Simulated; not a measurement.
## Electronic structure of Na2FeCoO4 in real space

```
Na Co Fe O
1.0
     2.99853   -5.19361    0.00000
     5.98329   -0.00795    0.00526
     2.99856   -1.73118    5.35286
Na Co Fe O
4 2 2 8
Direct
  0.50000 0.00000 0.00000
  0.00000 0.00000 0.00000
  0.50000 0.50000 0.00000
  0.00000 0.50000 0.00000
  0.00000 0.50000 0.50000
  0.50000 0.50000 0.50000
  0.00000 0.00000 0.50000
  0.50000 0.00000 0.50000
  0.72816 0.24381 0.29987
  0.22816 0.24381 0.29987
  0.73646 0.72003 0.30705
  0.23646 0.72003 0.30705
  0.27184 0.75619 0.70013
  0.77184 0.75619 0.70013
  0.26354 0.27997 0.69295
  0.76354 0.27997 0.69295
```

Space group P2/m; a generated structure, not necessarily the stable one; Hubbard U of 5.3 eV on Fe d and 3.32 eV on Co d only; spin-polarised.

Theory: DFT PBE+U, scalar-relativistic, plane waves, PAW.

Core electrons are frozen (PAW), and the valence fields are smoothed inside the atomic spheres.

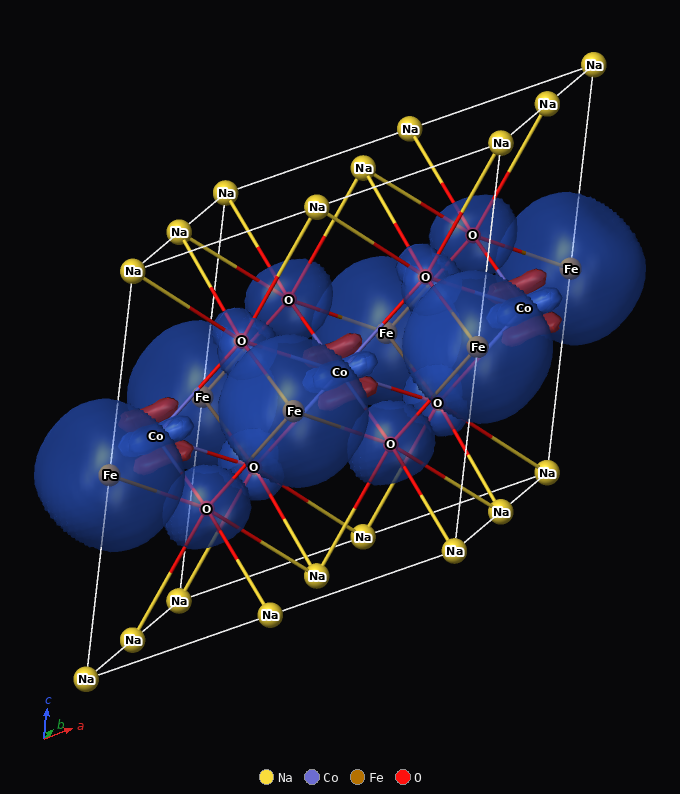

Figure 1. Isosurfaces of the magnetisation density (up minus down) at +0.06 (blue) and −0.06 e/Å³ (red), seen slightly off an axis. Sticks mark near contacts.

### Which atoms carry the moments, and with what signs?

The largest spin moments sit on Fe: +4.0 μB (×2) in one cell of 16 atoms, with smaller moments on O (up to +0.20 μB): parallel main moments (a ferromagnetic arrangement) in this solution. The cell of the calculation (16 atoms) carries 10.0 μB of net spin moment.

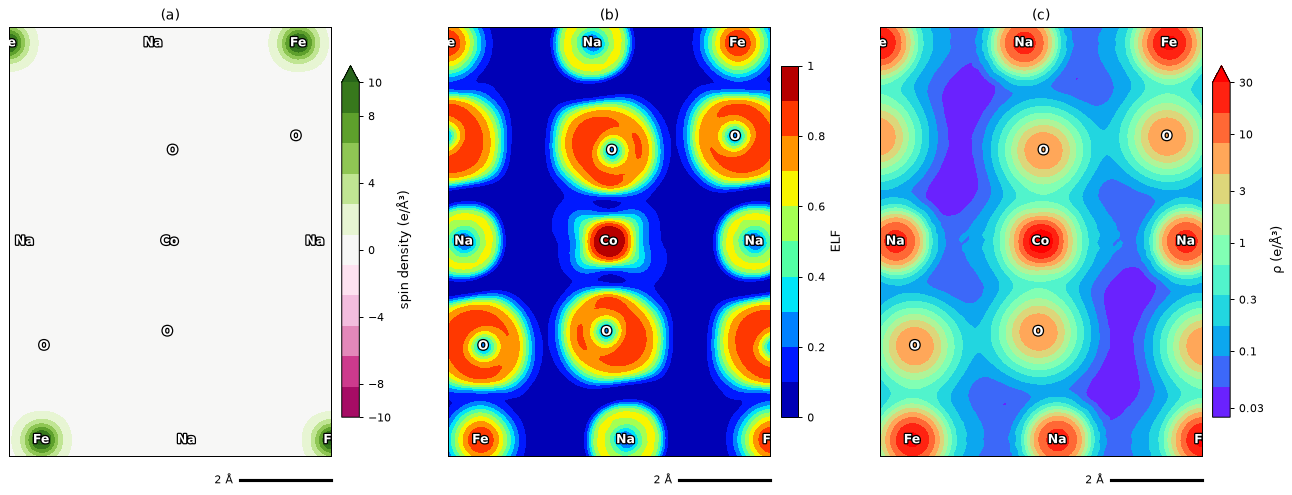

Figure 2. (a) magnetisation density (up minus down); (b) ELF; (c) valence electron density on the (11̄0) plane of the calculation cell.

### Read the bonding off the picture.

The plane passes through Na, Co, Fe and O nuclei. Co–O (1.99 Å): the density is about 0.59 e/Å³ at the midpoint; the ELF peaks at about 0.85 in the valence shell of O, 0.7 Å from its nucleus, and is about 0.25 at the midpoint (no localised pair shows between them). Fe–O (2.06 Å): ρ at the midpoint is about 0.55 e/Å³; the ELF peaks at about 0.85 in the valence shell of O, 0.6 Å from its nucleus, and is about 0.20 at the midpoint (no localised pair shows between them). Na–O (2.34 Å): ρ at the midpoint is about 0.17 e/Å³; the ELF peaks at about 0.85 in the valence shell of O, 0.6 Å from its nucleus, and is about 0.10 at the midpoint (a largely ionic contact). Na–O (2.41 Å): ρ at the midpoint is about 0.15 e/Å³; the ELF peaks at about 0.80 in the valence shell of O, 0.6 Å from its nucleus, and is about 0.10 at the midpoint; a closed-shell, largely ionic contact. Between the atoms the lowest density in this plane is 0.02 e/Å³. The features right at Na, Co and Fe lie inside the PAW spheres, where the map follows smoothed inner orbitals and isn't to be read closely.

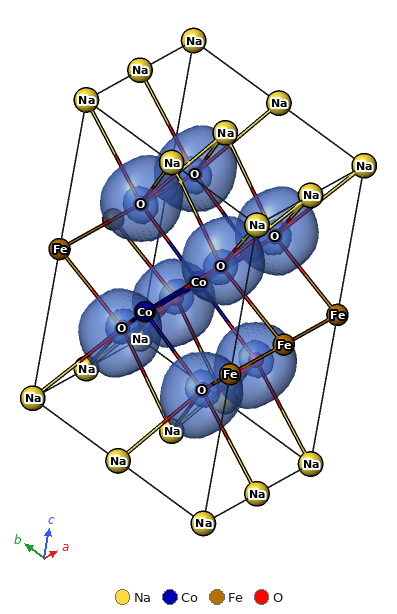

Figure 3. Isosurface of the electron localisation function at 0.7 (blue), seen at an oblique angle. Core shells and regions of very low density are left out. Sticks mark near contacts.

### Identify the bonds, lone pairs and shells in this picture.

The ELF exceeds this value in eight regions wrapped around O (the valence shell of each), counted in one cell of 16 atoms. Regions shared between cells count once.

### Metal or insulator at this level of theory?

It is gapped, with a Kohn–Sham gap of 1.5 eV on the k-point mesh (the band edges may lie off the mesh, which would make the gap smaller).
